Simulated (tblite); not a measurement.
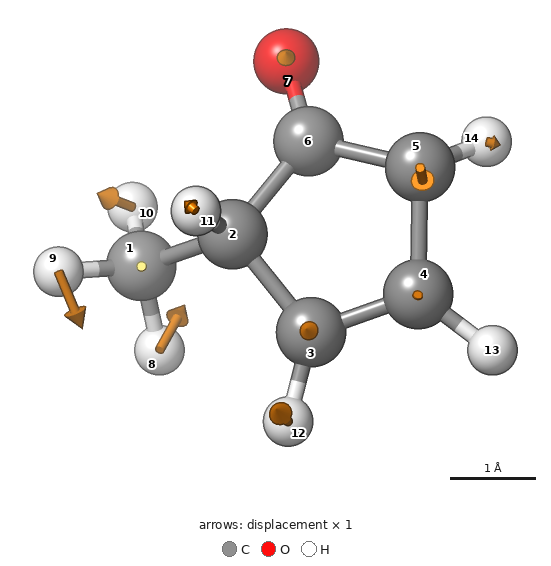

A relaxation of C6H7O (multiplicity 2). The starting structure is drawn; orange arrows show the displacements, at their true length. The two geometries are superimposed by the best rigid fit.

A ball-and-stick model, seen at a tilt.

Computed with GFN2-xTB geometry optimisation, gas phase (tblite). 

**What did the optimiser do to the structure, and how much energy did it gain?**

The largest move after the best rigid fit is that of H8, 0.82 Å. Largest moves by element: H 0.82 Å, C 0.58 Å, O 0.25 Å. Some distances before and after: C4–C5 1.500 → 1.394 Å, C5–C6 1.502 → 1.443 Å, C2–C6 1.490 → 1.538 Å, C4–H13 1.106 → 1.077 Å. Among the angles between lasting bonds that change: C4–C5–H14 108.9° → 126.4°, C6–C5–H14 107.1° → 124.0°, C4–C5–C6 102.5° → 109.6°. Among other motions, torsion angles change about C1–C2 by about 50°. Over 89 geometry steps the energy falls by 127.5 kJ/mol.

Cost: the GFN2-xTB geometry optimisation behind this (14 atoms in its input) took 0.34 s on one thread of Arm Neoverse V2, with a peak memory of 0.18 GiB. The host was shared with other jobs.
